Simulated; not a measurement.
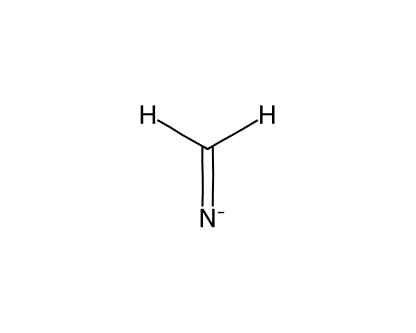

Figure made from data computed with an electronic-structure code.

State: charge −1, singlet.

### Transcribe the drawing into SMILES.

C=[N-]

### What is the molecular formula?

CH2N, charge -1.

### An optimisation with PBE0-D4/def2-TZVPD gave a structure of which point group?

C2v.

Timing: the PBE0-D4/def2-TZVPD relaxation behind this (4 atoms in its input) took 4 s on 2 threads of Arm Neoverse V2. The host was shared, so the time is rough. The program was a development build.
